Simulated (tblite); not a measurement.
## C5H7 (charge +1): frequency calculation

System: C5H7, charge +1.
Method: GFN2-xTB harmonic vibrations, gas phase (tblite 0.8.0).

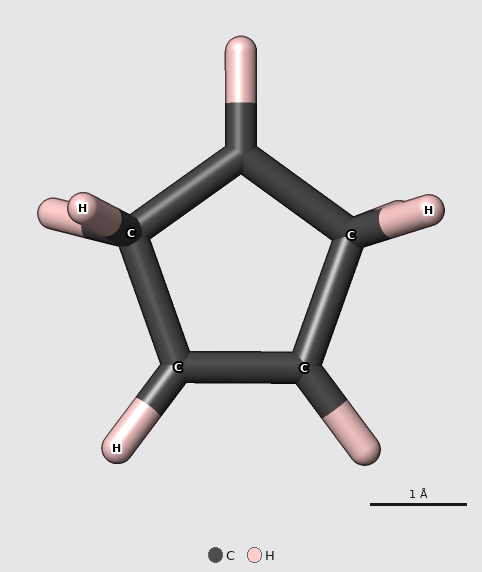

Figure 1. The structure as given in the input (stick view, seen at a tilt). Bond lengths as drawn: C–C 1.34 to 1.49 Å and C–H 1.07 to 1.10 Å.

Key numbers

- outcome: converged
- total energy: −374.3367 eV
- zero-point energy: 60.9550 kcal/mol
- hardware: 1 CPU thread, shared host
- peak memory: 0.4 GiB

Input file
```
{"job": {"kind": "ir", "xc": "GFN2-xTB", "basis": "xTB"}, "charge": 1, "multiplicity": 1}
C     -1.103997     0.752774     0.043240
C      0.281508     1.137179    -0.010522
C      1.105619    -0.041355     0.040921
C      0.157823    -1.185218     0.128804
C     -1.101398    -0.732583     0.130300
H     -1.674913     1.145802    -0.813201
H      0.645162     2.149732    -0.079818
H      1.830526    -0.001879     0.869714
H      1.793666    -0.102518    -0.817221
H      0.480585    -2.207726     0.179663
H     -2.001311    -1.315221     0.184785
H     -1.637270     1.243282     0.872942
```

The first line tells a small driver script what to run in tblite; the rest is the geometry in Å.

Run as:
```bash
OMP_NUM_THREADS=1 python <driver script> task.json out
```

Log
```
mode    cm-1     km/mol
  1     264.6    113.56
  2     280.9      0.03
  3     576.6      0.00
  4     655.3     71.59
  5     693.6     22.32
  6     768.9      3.13
  7     778.0      2.58
  8     822.5      0.02
  9     872.1      0.29
 10     900.6      0.01
 11     964.1     29.12
 12     964.5     63.15
 13     970.7     60.19
 14    1025.3     34.96
 15    1054.0      2.10
 16    1091.6      0.19
 17    1164.8    405.21
 18    1173.4    238.77
 19    1220.2      6.29
 20    1282.8      1.31
 21    1283.8     19.33
 22    1347.7     11.95
 23    1582.0     44.21
 24    2832.5      0.45
 25    2834.0    115.90
 26    2898.5    143.78
 27    2902.4      6.55
 28    3103.7     22.58
 29    3157.9      6.77
 30    3172.1      1.66
ZPE 255.038  H(298)-E 270.192  G(298)-E 185.573 kJ/mol  S 283.82 J/(mol K)
```

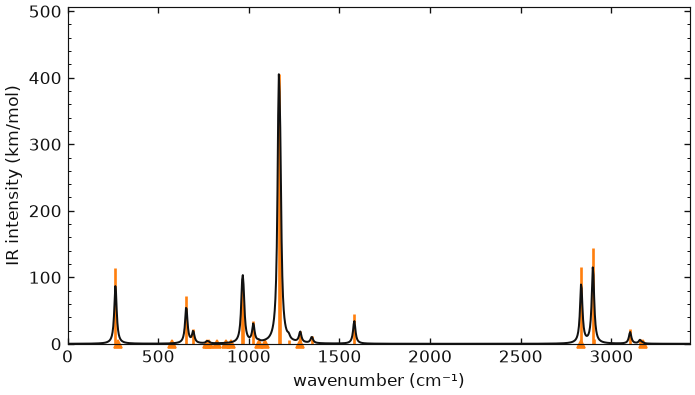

Figure 2. Harmonic infrared spectrum, unscaled: sticks (degenerate modes added up, dark ones marked on the axis) with a Lorentzian envelope of 16 cm⁻¹ full width, scaled to the tallest stick. 30 modes from 265 to 3172 cm⁻¹, none imaginary. The strongest line is at 1165 cm⁻¹ (405 km/mol).

The GFN2-xTB harmonic vibrations run behind this (12 atoms in its input) took 0.19 s (wall time) on one thread of Arm Neoverse V2. The machine was shared, so the time is rough.
